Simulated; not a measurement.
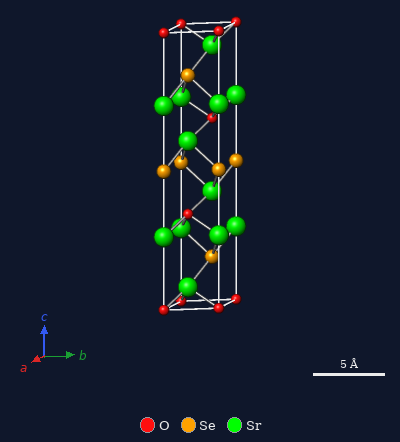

Figure 1. The structure (ball-and-stick view of the cell 3 times as large as that of the calculation, set on its symmetry axes, seen slightly off an axis). Near neighbours in the crystal (not all of them lie inside the picture): O has 6 Sr at 2.71 Å; Se has 6 Sr at 3.02 Å; Sr has 3 O at 2.71 Å and 3 Se at 3.02 Å.

## Wannier-function calculation, with input and output: Sr₂SeO

The run: Wannier-function calculation of Sr₂SeO (R-3m, 4 atoms in the cell). Method and program: maximally localised Wannier functions of r2SCAN bands, plane waves, PAW, no spin polarisation.

The structure was built on a prototype by a generator; it need not be a known phase. The geometry comes from this level: r2SCAN. It belongs to a series of runs on one base structure; here: cation s and anion p, disentangled.

### The input
```yaml
crystal:
  lattice:
    - [2.0061387449, 1.1582447444, 6.6924405696]
    - [-2.0061387449, 1.1582447444, 6.6924405696]
    - [0.0, -2.3164894888, 6.6924405696]
  atoms:
    - { symbol: O, position: [1.0, 0.0, 0.0] }
    - { symbol: Se, position: [0.5, 0.5, 0.5] }
    - { symbol: Sr, position: [0.2634092753, 0.2634092753, 0.2634092753] }
    - { symbol: Sr, position: [0.7365907247, 0.7365907247, 0.7365907247] }
kpoints:
  mp_grid: { grid: [6, 6, 6] }
  band_path:
    path:
      - [[0.0, 0.0, 0.0], [0.5, 0.5, 0.5], [0.813365066523, 0.186634933477, 0.5]]
      - [[0.5, -0.186634933477, 0.186634933477], [0.5, 4.418358261026e-17, -9.717440323257e-17], [0.0, 0.0, 0.0], [0.3433174667385, -0.3433174667385, -2.191259171278e-18]]
      - [[0.6566825332615, 1.76881722991e-17, 0.3433174667385], [0.5, 8.836716522052e-17, 0.5], [0.0, 0.0, 0.0]]
    npoints: 10
hamiltonian:
  xc: r2scan
scf:
  occupations: { method: fixed }
  n_extra_bands: 8
output:
  forces: false
  stress: false
  eigenvalues: true
  wannier:
    kmesh: [6, 6, 6]
    projections:
      - { species: Sr, l: s, shell: 5 }
      - { species: O, l: p, shell: 2 }
      - { species: Se, l: p, shell: 4 }
    minimise: true
    write_hr: true
    conv_tol: 1.0e-08
    max_iter: 3000
    disentanglement: { window: [-2.3, 22.08], frozen_window: [0.7, 10.88] }
```

### File wannier.win
```
! dft wannier90 interface
! projections by site (counted from 0) and shell: 2 5S, 3 5S, 0 2P, 1 4P
! states of the run's bands (counted from 1): 1-39
num_bands = 39
num_wann  = 8
num_iter  = 2000
conv_tol = 1e-8
conv_window = 5
dis_win_min = -2.3
dis_win_max = 22.08
dis_froz_min = 0.7
dis_froz_max = 10.88
dis_num_iter = 10000
guiding_centres = true
write_hr = true

begin unit_cell_cart
Ang
        2.006138744900214        1.158244744399876             6.6924405696
       -2.006138744900214        1.158244744399876             6.6924405696
                      0.0       -2.316489488799753             6.6924405696
end unit_cell_cart

begin atoms_frac
O                        1.0                      0.0                      0.0
Se                       0.5                      0.5                      0.5
Sr              0.2634092753             0.2634092753             0.2634092753
Sr              0.7365907247             0.7365907247             0.7365907247
end atoms_frac

mp_grid = 6 6 6
```

Machine: 4 threads of Arm Neoverse V1, 24 GiB of memory available, shared host.

Command:
```bash
dft run input.yaml --threads 4 --pin off --max-ram 3686MiB --backend cpu --events-out ev --progress --plain --runs-dir out
```

### Log
```
basis.fft_grid_basis auto: the FFT boxes are laid along the combinations [[1, 0, -1], [0, 1, -1], [0, 0, 1]] of the cell's own vectors, 4.012, 4.012 and 7.082 Å long. The dense box has 30×30×54 points. Along the cell's own vectors, as sized, it would have 54×54×54, 3.24 times as many. Of the 12 symmetry operations that the crystal satisfies within crystal.symmetry.tolerance (time reversal apart; of a slab, those that keep its plane) the dense box along the cell's own vectors carries 12, and the one as laid loses 8 of those. basis.fft_grid_basis: typed keeps the cell's own vectors: state it where this run's energies or levels are differenced outside the engine with another run's, or held beside a run that keeps those vectors.
scf.n_extra_bands = 8 over 21 filled bands (N_el = 42.0): the run solves 29 bands
Engine: dft, aarch64-unknown-linux-gnu
Pseudopotentials: kind: paw
Pseudopotential: O, paw, valence charge 6, recommended cutoff 500 eV (meta_gga), O.paw
Pseudopotential: Se, paw, valence charge 16, recommended cutoff 500 eV (meta_gga), Se.paw
Pseudopotential: Sr, paw, valence charge 10, recommended cutoff 500 eV (meta_gga), Sr.paw
Functional definition: r2SCAN
  parameter k0 = 0.174
  parameter k1 = 0.065
  parameter a1 = 4.9479
  exchange = r2scan_x(k0 = k0, k1 = k1, a1 = a1)
  correlation = r2scan_c
Crystal: 4 atoms, lattice volume = 93.303 Å³
Basis set: ecut = 500 eV, 2401 PW (Γ), FFT grids on a1−a3, a2−a3, a3, exchange–correlation on 120×120×216 points (64 copies of the dense FFT grid, shifted against one another)
Bands: 29, of which v1, the nominal top of the filled ones, is band 21 counted from 1 (20 counted from 0)
Symmetry: 12 space group operations
Space group: R-3m (ITA 166), of the structure as read, at distance tolerance 4.5e-5 Å
k-points: 32 of 216
Non-local potential: O, projectors of the file, l = 0: 2, l = 1: 2, l = 2: 1
Non-local potential: Se, projectors of the file, l = 0: 2, l = 1: 2, l = 2: 3, l = 3: 1
Non-local potential: Sr, projectors of the file, l = 0: 3, l = 1: 2, l = 2: 2
PAW form: soft (Blöchl's): semilocal exchange-correlation on the pseudo side does not see the compensation charge
PAW frozen core: O, regenerated for the run's functional (the file was generated under x = pbe(κ = 0.804, μ = 0.2195149727645171), c = pbe(β = 0.06672455060314922))
PAW frozen core: Se, regenerated for the run's functional (the file was generated under x = pbe(κ = 0.804, μ = 0.2195149727645171), c = pbe(β = 0.06672455060314922))
PAW frozen core: Sr, regenerated for the run's functional (the file was generated under x = pbe(κ = 0.804, μ = 0.2195149727645171), c = pbe(β = 0.06672455060314922))
PAW one-centre angular grid: O, 302 points (default); XC on 160 Gauss nodes
PAW one-centre angular grid: Se, 590 points (default); XC on 160 Gauss nodes
PAW one-centre angular grid: Sr, 302 points (default); XC on 160 Gauss nodes
Initial density: superposition of atomic densities (neutral atoms: chi_scale 0, normalization atom), corrected by the library's trained network
Initial wavefunctions: pseudopotential atomic-orbital guess
Functional: x = r2scan, c = r2scan; τ floored in thin density (d = 2e-4 eV/Å³)
SCF iter   1: F=—  HF=-13164.244169 eV  |F-HF|=—  |Δ(HF+E_count)|=         —  Δρ=6.32e-3  dr2=5.94e-2  dr2_τ=5.61e-2  ethr=1.77e-3  ⟨swp⟩=6.3  Hψ=4143  notcnv=0  defer=169
preconditioner: auto → Resta (q_TF=auto, 2.388 Å⁻¹)  ε∞=2.6  [insulator: Δε(μ)=2.538 eV  Ē_g=15.943 eV  n_scr=22 (ndim 8)  ℏωp=20.3 eV  f_vac=0.000  ε∞_Penn≈2.6]
SCF iter   2: F=—  HF=-13164.359060 eV  |F-HF|=—  |Δ(HF+E_count)|=   1.15e-1  Δρ=3.93e-3  dr2=7.95e-3  dr2_τ=2.39e-3  ethr=1.42e-4  ⟨swp⟩=2.9  Hψ=1750  notcnv=0  defer=189
SCF iter   3: F=—  HF=-13164.358240 eV  |F-HF|=—  |Δ(HF+E_count)|=   8.21e-4  Δρ=1.52e-3  dr2=2.40e-3  dr2_τ=2.17e-4  ethr=1.89e-5  ⟨swp⟩=2.2  Hψ=1357  notcnv=0  defer=192
SCF iter   4: F=—  HF=-13164.357985 eV  |F-HF|=—  |Δ(HF+E_count)|=   2.54e-4  Δρ=6.23e-4  dr2=2.27e-4  dr2_τ=3.56e-5  ethr=5.71e-6  ⟨swp⟩=3.2  Hψ=1259  notcnv=0  defer=191
SCF iter   5: F=—  HF=-13164.357995 eV  |F-HF|=—  |Δ(HF+E_count)|=   9.41e-6  Δρ=1.39e-4  dr2=1.40e-5  dr2_τ=1.02e-6  ethr=5.40e-7  ⟨swp⟩=2.7  Hψ=1393  notcnv=0  defer=189
SCF iter   6: F=—  HF=-13164.357996 eV  |F-HF|=—  |Δ(HF+E_count)|=   1.14e-6  Δρ=3.89e-5  dr2=1.31e-6  dr2_τ=1.55e-7  ethr=3.34e-8  ⟨swp⟩=2.0  Hψ=1572  notcnv=0  defer=139
SCF iter   7: F=—  HF=-13164.357996 eV  |F-HF|=—  |Δ(HF+E_count)|=   3.24e-7  Δρ=1.08e-5  dr2=1.35e-7  dr2_τ=1.07e-8  ethr=3.12e-9  ⟨swp⟩=2.0  Hψ=1288  notcnv=0  defer=140
SCF iter   8: F=-13164.357996 eV  HF=-13164.357996 eV  |F-HF|=9.57e-9  |Δ(HF+E_count)|=   1.40e-9  Δρ=3.59e-6  dr2=1.57e-8  dr2_τ=5.85e-10  ethr=2.38e-10  ⟨swp⟩=11.8  Hψ=4562  notcnv=0
SCF 1 converged in 8 iterations: F = -13164.357996 eV  dr2 = 1.57e-8
  greatest PAW one-centre occupation: 1.000 electrons in one spin orbital (limit 2), on the Se atom at site 1 (counted from 0), in its partial waves of l = 2
NSCF: frozen V_eff on 73 k-points
NSCF: frozen V_eff on 35 k-points
the Wannier pass solved 35 of the 216 points of its mesh, and has the states at the others by symmetry: states obtained by the crystal's operations at points that were solved too leave a residual of 5.05e-13 eV (read by the count's bands and the next), within 8.33e-6 eV
NSCF: frozen V_eff on 35 k-points
the Wannier pass solved 35 of the 216 points of its mesh, and has the states at the others by symmetry: states obtained by the crystal's operations at points that were solved too leave a residual of 3.62e-13 eV (read by the count's bands and the next), within 8.33e-6 eV
NSCF: frozen V_eff on 35 k-points
the Wannier pass solved 35 of the 216 points of its mesh, and has the states at the others by symmetry: states obtained by the crystal's operations at points that were solved too leave a residual of 4.54e-13 eV (read by the count's bands and the next), within 8.33e-6 eV
SCF converged after 8 iterations
Free energy (F): -13164.357996 eV
Harris-Foulkes:  -13164.357996 eV  (|F-HF|=9.57e-9)
Internal energy: -13164.357996 eV  (E = F + TS)
E sigma→0 (E₀):  -13164.357996 eV
Fermi energy:    7.699411 eV
--- Per-component energies (eV) ---
  E_band       = -556.201380
  E_kinetic    = 789.179619
  E_local      = -4113.489610  (includes V_loc(G=0)·N_el)
  E_nonlocal   = -146.753345
  E_hartree    = 1683.189528
  E_xc         = -502.650694
  E_vxc        = -572.027556  (∫ρ·V_xc dr)
  E_paw        = -7514.639033  (= ΣΔE_a)
  E_vpaw       = 89.426615  (= ΣTr[D̂ρ^β])
  E_aug_tail   = 0.000781  (compensation charges beyond the density's cutoff)
  E_vtau       = 31.079350  (kinetic-family band-sum trace: ∫τ·v_τ [+ j·A + Jᵃ·Aᵃ] dr)
  E_ewald      = -3357.106458
  E_core_change = -2.088784  (= ΣΔE_core)
  E_smearing   = -0.000000  (= −TS)
  E_closure    = -0.000000  (closes the sum)
  Σ components = -13164.357996   (vs F -13164.357996, Δ=0.00e0)
--- Band table (eV; the first three rows and the last of 32) ---
  k-point 0: bands = ["-38.6544", "-38.6506", "-38.6506", "-38.6216", "-38.6216", "-27.4385", "-27.3721", "-10.0897", "-8.7354", "-8.7354", "-8.6858", "-8.6660", "-8.6660", "-8.3822", "-3.8904", "4.6196", "5.6579", "5.6579", "6.8624", "7.6994", "7.6994", "10.5919", "12.4129", "12.4129", "12.4841", "13.2078", "13.8884", "13.8884", "14.4665"]
  k-point 1: bands = ["-38.6544", "-38.6506", "-38.6506", "-38.6215", "-38.6215", "-27.4277", "-27.3696", "-10.0687", "-8.9250", "-8.8389", "-8.7657", "-8.6755", "-8.6727", "-8.1723", "-3.8245", "4.9105", "5.6621", "5.7093", "6.5640", "6.8535", "7.4873", "11.2091", "11.9046", "13.0596", "13.1468", "13.1814", "13.9838", "14.1076", "14.7152"]
  k-point 2: bands = ["-38.6543", "-38.6507", "-38.6506", "-38.6215", "-38.6213", "-27.4034", "-27.3672", "-10.0982", "-9.0405", "-8.9744", "-8.8204", "-8.7180", "-8.6996", "-8.0927", "-3.6673", "5.1948", "5.5550", "5.7922", "5.9747", "6.3219", "7.1557", "11.3702", "11.8715", "12.7705", "13.9048", "14.1564", "14.3156", "14.7910", "15.4915"]
  k-point 31: bands = ["-38.6544", "-38.6506", "-38.6506", "-38.6216", "-38.6216", "-27.4335", "-27.3772", "-10.0295", "-8.9106", "-8.7340", "-8.7340", "-8.6676", "-8.6676", "-8.2250", "-3.8687", "5.4110", "5.5306", "5.7480", "5.7480", "7.4971", "7.4971", "11.4439", "12.4159", "13.0963", "13.0963", "13.6209", "13.7024", "13.7024", "13.8455"]
Wannier search: line search 1 of at most 3000: gauge-dependent spread (as the search counts it) 26.7469383 Å², largest recent change 1.4e0 Å² and fall left 4.7e1 Å² against conv_tol 1.0e-8 Å², 0 stops escaped
```

### File wannier.spreads.toml
```
omega_i_ang2 = 18.89152509507477
omega_d_ang2 = 0.017332686034690827
omega_od_ang2 = 0.5588460644402733
omega_total_ang2 = 19.46770384554973
least_projectability = 2.7996209567221078e-5
b_vectors_match_mmn = true
n_iter = 37
converged = true
rejected_fitted_steps = 4
dis_converged = true
dis_n_iter = 1037
dis_n_moved = 0
dis_level_miss = 0.0053526655454234455

[[wannier]]
r = [2.0061305604093533, 1.1582432553325583, 6.692447032518215]
spread = 1.1837724276795

[[wannier]]
r = [2.006133335281299, 1.1582384981114713, 6.692446933336892]
spread = 1.1837724288093767

[[wannier]]
r = [2.006127850664721, 1.1582384867128697, 6.692427711070647]
spread = 1.1837935657738186

[[wannier]]
r = [0.000014668887744301538, 0.000008303593357162107, 10.038670809262715]
spread = 2.3508372239374324

[[wannier]]
r = [0.00000658351334951094, -0.0000034958318153619435, 10.038656164860017]
spread = 2.386394393369855

[[wannier]]
r = [0.00000019678794821809034, 0.000007451154429830457, 10.03865613947436]
spread = 2.386394433252619

[[wannier]]
r = [-0.0001152132596688522, -0.00006568977171707065, 12.520828563309]
spread = 4.396368759924684

[[wannier]]
r = [-0.0001321789116619154, -0.00007567481711057062, 7.556495859437225]
spread = 4.396370612800993

[[curvature_check]]
after_line_search = 37
omega_tilde_before_ang2 = 0.5761787504749641
krylov_steps = 22
lowest_ritz_value_ang2 = 0.010830724341673639
residual_ang2 = 1.448917335926028e-10
settled = true
outcome = "no-negative-curvature"
```

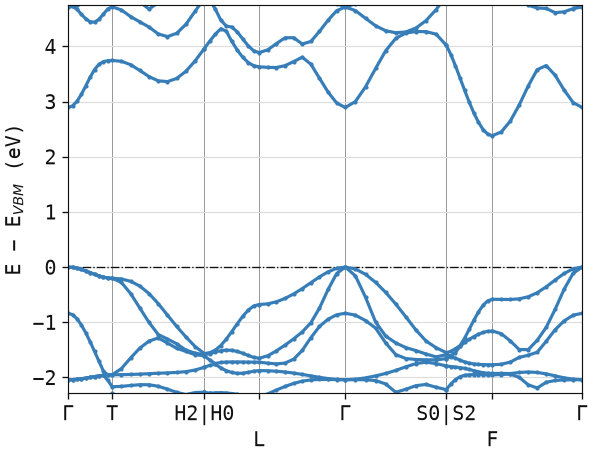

Figure 2. Band structure along Γ–T–H2|H0–L–Γ–S0|S2–F–Γ, with energies from the valence-band top. There is a gap of 2.38 eV on this path, indirect, from Γ to F.

### Results in brief

| quantity | value |
| --- | --- |
| outcome | converged |
| space group (tolerance 0.01 Å) | R-3m (166) |
| electrons treated | 42 |
| free energy | −13164.3580 eV |
| total spread of the Wannier functions | 19.468 Å² |
| Fermi energy | 7.699 eV |
| gap on the k-point mesh | 2.38 eV |
| wall time | 30 s (CPU time 1.8 min) |
| peak memory | 0.86 GiB |
